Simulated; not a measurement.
# Run report: CH₂₂O₁₂, molecular dynamics (part 2 of 2)

Continued. System: CH₂₂O₁₂ (disordered cell, 35 atoms in the cell). Method: DFT r2SCAN-D3(BJ), scalar-relativistic, plane waves, PAW, no spin polarisation; cutoff 500 eV, 1×1×1 k-mesh, Fermi–Dirac smearing of 0.02 eV. One setting was made poor on purpose. It belongs to a series of runs on one base structure; here: dynamics from the last frame of the run before.

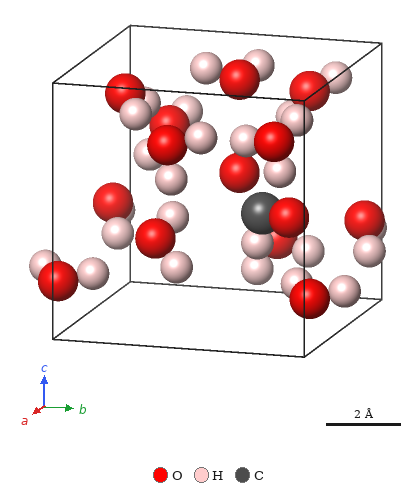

The geometry at step 12 of the log (spheres-only view of the cell of the calculation, seen slightly off an axis).

Trajectory as extended XYZ (Å, eV, eV/Å), 6 of the 21 frames kept, from step=0 to step=20:
```
35
Lattice="7.1335 0.0000 0.0000 0.0000 7.1335 0.0000 0.0000 0.0000 7.1335" Properties=species:S:1:pos:R:3:forces:R:3 step=0 time_fs=0.0 energy=-7427.82572 temperature=340.0
O     1.5866    7.1272    2.6632   -0.2345  -0.2803   0.5337
H     2.1467    7.3747    1.9334    0.2488   0.1169  -0.3544
H     0.7422    6.8528    2.2641   -0.0948   0.0837  -0.2067
O     5.5322    2.4164    2.6784    2.0478   0.1307  -0.0825
H     5.9013    3.2411    2.2792   -0.1951  -0.4136  -0.1485
H     4.6097    2.5006    2.7722   -1.6492   0.1960   0.0663
O     1.2709    5.3578    5.8238   -0.1466  -0.3647  -1.7602
H     1.3197    4.9960    4.8854   -0.2175   0.7214   1.8358
H     0.4159    5.8579    5.8301    0.3177  -0.4394  -0.0340
O     4.1844    1.1231    6.3977   -1.0346  -0.9339   0.2805
H     4.7829    1.7567    6.0456    1.2068   1.0201  -0.5307
H     3.4952    1.0308    5.7106   -0.1129   0.1577   0.3482
O     6.3354    3.0179    5.3314    0.1881  -0.2225   1.0613
H     5.8546    3.8110    5.5885    0.0996   0.3953   0.0298
H     6.1962    2.9023    4.3967   -0.3525  -0.1896  -0.9226
O     3.5091    4.1391    6.7598    0.7629  -0.3579  -0.0689
H     2.7161    4.6470    6.5802   -0.9839   0.4929   0.1951
H     3.2346    3.2150    6.8183    0.0475  -0.0993  -0.0086
O     1.7998    1.5137    5.0262   -0.2527   1.0803   0.7590
H     1.2167    2.2816    5.2377    0.3618  -1.0090  -0.4005
H     1.3915    1.0205    4.3123   -0.0704  -0.1063  -0.4370
O     5.7424    5.9911    5.6287    0.1742   0.4096   0.0678
H     5.4122    6.7606    6.1412   -0.1252  -0.3543  -0.1508
H     5.4352    6.1449    4.7197   -0.0753  -0.0900   0.1678
O     6.2435   -0.1264    1.3918    0.8881   0.5289  -0.1509
H     6.2420    0.7922    1.7218   -0.3187  -0.2401  -0.2026
H     5.5332   -0.5352    1.8817   -0.6555  -0.3509   0.3467
O     0.0514    4.1108    1.3783    0.5798  -1.9680   0.4035
H    -0.0936    4.9239    0.9269   -0.0961   0.9277  -0.8897
H     0.4261    3.4493    0.7493   -0.5887   1.1892   0.4593
O     3.1674    4.1462    4.0686   -0.4074  -0.0115   0.2876
C     3.5429    4.9396    3.1093    1.0160   0.8569  -0.4747
O     4.4409    5.7647    3.1360    0.0249  -0.0450   0.5933
H     3.5219    4.3703    4.9763    0.3474  -0.2364  -0.0034
H     3.0286    4.7994    2.1779   -0.7000  -0.5947  -0.6090
35
Lattice="7.1335 0.0000 0.0000 0.0000 7.1335 0.0000 0.0000 0.0000 7.1335" Properties=species:S:1:pos:R:3:forces:R:3 step=4 time_fs=8.0 energy=-7427.54043 temperature=321.6
O     1.6219    7.1388    2.6284    0.2122  -0.0904   0.4405
H     2.1687    7.3749    1.8885    0.7314   0.2078  -0.3435
H     0.7642    7.0593    2.2072   -0.9509  -0.3837  -0.1282
O     5.4760    2.4218    2.6364    2.9983  -0.0166  -1.0555
H     5.8682    3.1973    2.1425   -0.7289  -0.6088   0.4902
H     4.6219    2.5671    2.9516   -2.0810   0.6582   0.5097
O     1.2532    5.3778    5.8885   -1.3268  -0.2723  -1.8645
H     1.0993    4.9206    4.9931    0.5126   0.9279   2.0562
H     0.4099    5.9256    5.9381    0.9058  -0.7780  -0.0747
O     4.1891    1.1050    6.3326    1.8514   0.5965   0.7007
H     4.8689    1.7167    5.9666   -0.2468  -0.3482   0.3985
H     3.5449    1.0788    5.6502   -1.5173  -0.0119  -0.9358
O     6.3124    2.9993    5.3743    0.1262  -0.4376   0.6761
H     5.8699    3.8083    5.6104   -0.1633   0.9575   0.7999
H     6.2704    3.0597    4.4319   -0.1081  -0.5045  -1.4533
O     3.4829    4.1371    6.7315    1.2985  -1.0919   0.4284
H     2.6092    4.4798    6.7245   -1.6862   1.3145  -0.2654
H     3.3257    3.2363    7.0525    0.5396  -0.2183  -0.3166
O     1.7575    1.5465    4.9775   -0.9355   0.7310   0.0883
H     1.0060    2.1856    5.0159    0.8641  -0.6816   0.2053
H     1.5211    0.9597    4.2462    0.1967  -0.1188  -0.2323
O     5.7641    5.9453    5.6224    0.1449   0.1140  -0.2679
H     5.4226    6.7090    6.1107   -0.3464   0.0479   0.3264
H     5.4291    6.1025    4.7253   -0.0113  -0.1345  -0.0064
O     6.2620   -0.1402    1.4064    0.4080   0.5043   0.0508
H     6.1631    0.7424    1.7976   -0.1466   0.2728  -0.2747
H     5.5054   -0.5702    1.8117   -0.3266  -0.5757   0.1246
O     0.0881    4.1475    1.4144    0.7242  -2.2902  -0.0960
H     0.1352    4.9379    0.9234   -0.2817   1.9573  -0.6876
H     0.5454    3.5512    0.7780   -0.5996   0.2571   0.7464
O     3.2095    4.1321    4.0724    0.1257   0.4260   0.5329
C     3.5650    4.9579    3.1026   -0.2834  -1.9931  -0.3859
O     4.4222    5.8001    3.1318    0.2079   0.7508   0.1433
H     3.5804    4.2881    5.0070   -0.2607   0.0133  -0.3758
H     3.0633    4.5593    2.1856    0.1534   0.8194   0.0460
35
Lattice="7.1335 0.0000 0.0000 0.0000 7.1335 0.0000 0.0000 0.0000 7.1335" Properties=species:S:1:pos:R:3:forces:R:3 step=8 time_fs=16.0 energy=-7427.34318 temperature=289.4
O     1.6532    7.1472    2.5969   -0.2801  -0.2297   0.4967
H     2.2341    7.4437    1.8989   -0.0330   0.0684  -0.3372
H     0.7430    7.0592    2.2430    0.2861   0.0605  -0.2204
O     5.4250    2.4029    2.6074    1.3894   0.9701  -1.8015
H     5.6092    3.1381    1.9442    0.3343  -1.0949   1.0931
H     4.6379    2.7089    3.0104   -1.5418   0.0382   0.8596
O     1.2152    5.4093    5.9174   -1.9009  -0.0063  -0.6188
H     0.9552    4.8452    5.1215    0.5204   1.2336   1.6696
H     0.3440    5.9453    6.1115    1.9213  -1.4201  -0.9711
O     4.1940    1.1209    6.2830    3.6911  -0.2155   2.6471
H     4.9344    1.6955    5.9934   -0.4260  -0.2744  -0.0550
H     3.4946    1.2586    5.7291   -3.2923   0.6491  -2.5163
O     6.2694    2.9897    5.3954    0.3065  -1.2724   1.3788
H     5.9954    3.8364    5.7332   -0.1572   1.0437  -0.1985
H     6.2875    2.9727    4.4535   -0.3435   0.3611  -1.3579
O     3.4648    4.1446    6.7158    2.4698  -0.1182  -0.5027
H     2.6117    4.5431    6.8000   -1.6036   0.0513   0.1156
H     3.6149    3.2459    7.0323   -0.8591  -0.0226  -0.0053
O     1.7235    1.5858    4.9119   -0.3939  -0.4181  -0.7054
H     0.8559    2.0279    5.0204    0.7876  -0.5064  -0.0790
H     1.6757    0.9831    4.1098   -0.1911   0.8097   0.9391
O     5.7945    5.9070    5.6205   -0.2491  -0.1760  -1.2382
H     5.3093    6.5523    6.1284   -0.5432   0.5526   0.5933
H     5.4301    6.0598    4.7087    0.3329  -0.2975   0.7132
O     6.2665   -0.1306    1.4070    0.2996   0.3060  -0.1591
H     6.0086    0.7630    1.7017   -0.1855  -0.3193  -0.0371
H     5.5266   -0.6914    1.6754   -0.1058   0.0988   0.3146
O     0.1438    4.1862    1.4668   -0.0235  -2.0855   0.3506
H     0.1778    5.0509    1.1133    0.1314   1.4065  -0.7707
H     0.5223    3.5911    0.7937   -0.2372   0.6498   0.2769
O     3.2322    4.1154    4.0717    0.2658  -0.0586  -0.3969
C     3.6038    4.9001    3.0730    0.9034   1.0359   1.0998
O     4.4090    5.8422    3.1575   -1.0867  -1.4490  -0.3986
H     3.5999    4.2099    5.0358   -0.4174   0.4454  -0.6565
H     3.1166    4.5974    2.1116    0.2318   0.1839   0.4784
35
Lattice="7.1335 0.0000 0.0000 0.0000 7.1335 0.0000 0.0000 0.0000 7.1335" Properties=species:S:1:pos:R:3:forces:R:3 step=12 time_fs=24.0 energy=-7427.11820 temperature=277.1
O     1.6774    7.1598    2.5778   -1.1042  -0.4161   0.0018
H     2.2309    7.4680    1.8712    0.4259   0.1803  -0.5271
H     0.7756    7.0497    2.1671    0.6494   0.2854   0.4449
O     5.3905    2.3747    2.5816    1.7323   0.1617  -1.5394
H     5.6129    3.0436    1.8784   -0.2219  -0.5584   1.2106
H     4.5962    2.6221    3.0086   -1.4764   0.4039   0.4558
O     1.1778    5.4483    5.9523   -2.7961  -0.2464  -0.6399
H     0.9361    4.8738    5.1518    0.7516   1.2302   1.6798
H     0.2197    5.8969    6.1399    2.7713  -1.2502  -0.9445
O     4.1979    1.1517    6.2636    3.9456  -0.8055   1.7761
H     4.9461    1.6775    5.8943   -0.4936  -0.3164   0.3614
H     3.4594    1.4701    5.8561   -3.6652   1.0434  -2.1012
O     6.2304    2.9726    5.4101    0.0032   0.0773  -0.5082
H     6.1530    3.9011    5.6553   -0.1675   0.4113   0.6278
H     6.1579    3.0615    4.4485    0.0511  -0.5515  -0.2737
O     3.4779    4.1726    6.6957    0.0013   0.3992   0.2823
H     2.5573    4.4175    6.9013    0.0331   0.2528  -0.4539
H     3.5881    3.2618    6.9788    0.1026  -0.4115  -0.0967
O     1.6995    1.6381    4.8493   -1.1003  -0.2411  -0.4914
H     0.7377    1.8252    5.0312    1.5420  -0.2770  -0.3125
H     1.7306    1.0891    4.0104   -0.2929   0.5328   1.0699
O     5.8091    5.8666    5.6067    0.1129  -0.6688  -1.0716
H     5.1293    6.3068    6.0824   -0.9921   0.9081   1.1091
H     5.4445    5.9195    4.6999    0.2695   0.0763  -0.0731
O     6.2826   -0.1098    1.4233    0.0650   0.5613  -0.3435
H     5.8394    0.7420    1.5926    0.4323   0.1051   0.0766
H     5.5595   -0.6914    1.6412   -0.3867  -0.7221   0.3866
O     0.1933    4.2281    1.5300    0.1598  -2.2983  -0.2392
H     0.2159    5.1134    1.2494   -0.0254   2.0137  -0.4596
H     0.5438    3.7685    0.7423   -0.2846   0.2039   0.5273
O     3.2561    4.0994    4.0512    0.6539   0.4025   0.6532
C     3.6731    4.8765    3.0693   -1.1736  -0.3622   1.2306
O     4.3679    5.8456    3.1733    1.3735   1.0641   0.1999
H     3.5505    4.3767    5.0207   -0.5408  -0.5624  -1.1200
H     3.2455    4.6049    2.1239   -0.3550  -0.6254  -0.8981
35
Lattice="7.1335 0.0000 0.0000 0.0000 7.1335 0.0000 0.0000 0.0000 7.1335" Properties=species:S:1:pos:R:3:forces:R:3 step=16 time_fs=32.0 energy=-7427.21241 temperature=285.9
O     1.7021    7.1595    2.5437   -1.4617   0.1129  -0.5803
H     2.2538    7.5468    1.8605    0.1696  -0.0788  -0.1267
H     0.7721    7.1722    2.1339    1.1891  -0.0189   0.6105
O     5.3580    2.3667    2.5617    1.4716   0.3520  -0.7878
H     5.5929    3.1420    2.0021    0.0593  -0.5445   0.5359
H     4.4750    2.4912    2.8533   -1.3005   0.0996   0.3738
O     1.1317    5.4646    5.9652   -1.5709  -0.0297  -0.2476
H     1.0744    4.9504    5.1267    0.0467   0.5999   0.8359
H     0.1619    5.8687    6.0479    2.2084  -0.9708  -0.4879
O     4.2158    1.2075    6.2375    4.5009  -1.1124   1.3870
H     4.9923    1.6767    5.8064   -1.3958  -0.2759   0.7552
H     3.4406    1.5445    5.9262   -3.4615   1.2256  -2.0128
O     6.1832    2.9770    5.4252    0.2441  -0.0629   0.6917
H     6.1806    3.9112    5.7216   -0.2791  -0.4036  -0.5640
H     6.1011    2.9387    4.4713   -0.0092   0.3579  -0.5249
O     3.4793    4.1711    6.6846   -0.3683   0.5802   0.2048
H     2.5330    4.3631    6.8092    0.0181   0.3975  -0.1105
H     3.5846    3.2581    6.9502    0.3096  -0.6108  -0.0998
O     1.6779    1.7058    4.8016   -1.5759  -0.3665  -0.3182
H     0.7183    1.7204    5.0742    1.5532   0.1677  -0.2497
H     1.6522    1.2039    3.9416    0.2067   0.2071   0.8680
O     5.7880    5.8237    5.5952    1.3299  -0.8748  -1.0201
H     5.0830    6.1639    6.0875   -1.7307   1.0939   1.3134
H     5.5190    5.9374    4.6731   -0.2333   0.1353  -0.2352
O     6.3092   -0.1143    1.4346   -0.4394   0.0286  -0.0191
H     5.8376    0.7324    1.5851    0.2919  -0.2671   0.0297
H     5.6637   -0.7735    1.7478    0.0691   0.3455   0.1198
O     0.2107    4.2787    1.5701    0.0321  -2.1781  -0.8416
H     0.2050    5.2038    1.4549    0.0904   1.8546  -0.0944
H     0.4482    3.9746    0.6657   -0.2176   0.2318   0.7861
O     3.2716    4.0811    4.0455   -0.7698  -0.5967   0.6257
C     3.6705    4.8435    3.1000    0.8157   1.1970  -0.9500
O     4.3462    5.8604    3.1986   -0.0178  -0.3659   0.0084
H     3.4081    4.4072    4.9777    0.3626  -0.2626   0.3155
H     3.3836    4.4464    2.1146   -0.1373   0.0327  -0.1907
35
Lattice="7.1335 0.0000 0.0000 0.0000 7.1335 0.0000 0.0000 0.0000 7.1335" Properties=species:S:1:pos:R:3:forces:R:3 step=20 time_fs=40.0 energy=-7427.28047 temperature=342.1
O     1.6949    7.1541    2.5164   -0.9913   0.1775  -0.0092
H     2.3516    7.5571    1.9445   -0.1530  -0.0961  -0.2785
H     0.7882    7.2702    2.0926    1.1212  -0.1000   0.3057
O     5.3276    2.3609    2.5674    1.3412   0.7263  -0.2207
H     5.6282    3.2688    2.2913   -0.3379  -1.1687   0.0216
H     4.3805    2.3252    2.6131   -0.6227   0.3621   0.0979
O     1.1096    5.4412    5.9719   -0.9339  -0.0051   0.0762
H     1.2541    5.0470    5.0935   -0.3244   0.2777   0.4109
H     0.1159    5.7379    5.9940    1.9422  -0.5509  -0.4331
O     4.2396    1.2636    6.1896    1.5110   0.7564  -0.6545
H     4.9642    1.7762    5.6770   -1.2794  -0.7179   1.3722
H     3.4486    1.4091    5.6660   -0.7545  -0.1224  -0.2834
O     6.1489    2.9871    5.4150   -0.0532   1.0766  -0.0564
H     5.9862    3.9635    5.5764    0.0624  -1.1416  -0.2299
H     6.0765    2.8901    4.4542    0.0754   0.0189  -0.1090
O     3.4780    4.1772    6.6918   -0.9996   2.4507  -0.4306
H     2.5036    4.4197    6.7259    1.0566  -0.5993   0.1735
H     3.6842    3.2791    6.8704   -0.2370  -1.7110   0.1939
O     1.6344    1.7676    4.7729   -0.5701  -0.9080  -0.5900
H     0.7388    1.7470    5.2023    1.2824  -0.1224  -0.8891
H     1.6586    1.1459    3.9641   -0.5311   0.8796   1.5744
O     5.7414    5.7815    5.5468    1.2075  -0.9584  -0.1540
H     5.1062    6.1659    6.1084   -1.3012   0.9467   1.3003
H     5.4826    6.0688    4.6776   -0.3895   0.2098  -0.9337
O     6.3332   -0.1431    1.4460   -0.0794  -0.0313  -0.2459
H     5.8395    0.6874    1.4829    0.1200   0.2983   0.0785
H     5.7118   -0.7750    1.8262   -0.2414   0.0062   0.2068
O     0.2282    4.3242    1.5729   -0.3882  -3.7373  -1.2586
H     0.2243    5.2263    1.7190    0.2951   2.8304  -0.0695
H     0.2526    4.1520    0.5953    0.0748   0.7092   1.3208
O     3.2632    4.0585    4.0695   -0.0979   0.4489  -0.6413
C     3.6715    4.8665    3.1039    0.2640  -1.2154   0.6154
O     4.3267    5.8775    3.2385    0.1420   0.3907  -0.2821
H     3.4807    4.2750    5.0397    0.1034   0.1222  -0.1258
H     3.4681    4.3974    2.1119   -0.3135   0.4977   0.1473
```

The run was set up as follows.

Input:
```yaml
crystal:
  lattice:
    - [7.133492, 0.0, 0.0]
    - [0.0, 7.133492, 0.0]
    - [0.0, 0.0, 7.133492]
  atoms:
    - { symbol: O, position: [0.22241438, 0.99912113, 0.37333125] }
    - { symbol: H, position: [0.30092731, 1.03380781, 0.2710278] }
    - { symbol: H, position: [0.10404981, 0.96064762, 0.31739215] }
    - { symbol: O, position: [0.7755297, 0.33873854, 0.37546202] }
    - { symbol: H, position: [0.82726454, 0.45434676, 0.3195078] }
    - { symbol: H, position: [0.64621214, 0.35054013, 0.388616] }
    - { symbol: O, position: [0.17816492, 0.75107411, 0.8164031] }
    - { symbol: H, position: [0.18499935, 0.70035763, 0.68485325] }
    - { symbol: H, position: [0.0582976, 0.82117807, 0.81728033] }
    - { symbol: O, position: [0.58659147, 0.15744594, 0.89684743] }
    - { symbol: H, position: [0.67048914, 0.24626678, 0.84750195] }
    - { symbol: H, position: [0.48996806, 0.1444969, 0.80052825] }
    - { symbol: O, position: [0.88811576, 0.42306651, 0.74737579] }
    - { symbol: H, position: [0.8207249, 0.53424356, 0.78341332] }
    - { symbol: H, position: [0.86860201, 0.40686084, 0.61634751] }
    - { symbol: O, position: [0.49192103, 0.58022948, 0.94762031] }
    - { symbol: H, position: [0.38075003, 0.65143224, 0.92243899] }
    - { symbol: H, position: [0.45343883, 0.45069772, 0.9558156] }
    - { symbol: O, position: [0.25229631, 0.21219223, 0.70459676] }
    - { symbol: H, position: [0.17055731, 0.31983661, 0.73423616] }
    - { symbol: H, position: [0.19506898, 0.14305762, 0.60451044] }
    - { symbol: O, position: [0.8049971, 0.83985367, 0.78905231] }
    - { symbol: H, position: [0.75869743, 0.94773176, 0.86089686] }
    - { symbol: H, position: [0.76192483, 0.86141484, 0.6616196] }
    - { symbol: O, position: [0.87523546, -0.01771943, 0.19511426] }
    - { symbol: H, position: [0.87502778, 0.11105666, 0.24137213] }
    - { symbol: H, position: [0.77567054, -0.07502051, 0.2637855] }
    - { symbol: O, position: [0.00720516, 0.57626791, 0.19321925] }
    - { symbol: H, position: [-0.01311753, 0.69024902, 0.1299355] }
    - { symbol: H, position: [0.0597345, 0.48353063, 0.10504301] }
    - { symbol: O, position: [0.44401844, 0.58123583, 0.57035531] }
    - { symbol: C, position: [0.49666316, 0.69245852, 0.43587079] }
    - { symbol: O, position: [0.62254118, 0.80811932, 0.43961899] }
    - { symbol: H, position: [0.49371817, 0.61264601, 0.69759656] }
    - { symbol: H, position: [0.42455557, 0.67279868, 0.30530932] }
basis:
  ecutwfc: 500.0
kpoints:
  mp_grid: { grid: [1, 1, 1] }
hamiltonian:
  xc: r2scan
  dispersion: d3bj
scf:
  occupations: { method: fermi_dirac, width: 0.02 }
  lower_state_search: "off"
  max_iter: 95
md:
  timestep: 2.0
  n_steps: 20
  ensemble: nvt_langevin
  temperature: 350.0
  initial_velocities: maxwell_boltzmann
  seed: 196252
  friction: 0.02
```

Launched with:
```bash
dft run input.yaml --threads 1 --pin off --max-ram 3072MiB --backend cpu --events-out ev --progress --plain --runs-dir out
```

Key numbers:

| quantity | value |
| --- | --- |
| outcome | finished |
| mean temperature over the second half | 287 K |
| trajectory | 20 steps, 40 fs |
| ensemble | nvt_langevin |
| temperature in the input | 350.0 K |
| time step | 2.0 fs |
| electrons treated | 98 |
| potential energy (free energy of the electrons) (last step) | −7427.2805 eV |
| Fermi energy (last step) | −0.042 eV |
| largest force (length of the vector) (last step) | 3.963 eV/Å |
| hardware | 1 thread of Intel Xeon (Sapphire Rapids), 64 GiB of memory available, shared host |
| wall time | 8.5 min |
| peak memory | 1.1 GiB |

Notes:

Notes on the run: the dispersion correction has no parameters fitted for this combination and takes those fitted for r2SCAN with other terms. The time step is long for the lightest atoms at this temperature, so the integration is inaccurate. The k-point mesh may be coarse for a cell of this size, so the results may not be converged. So short a trajectory is not equilibrated. The logged temperature at the start can lie below the typed one, since it is counted over all degrees of freedom.
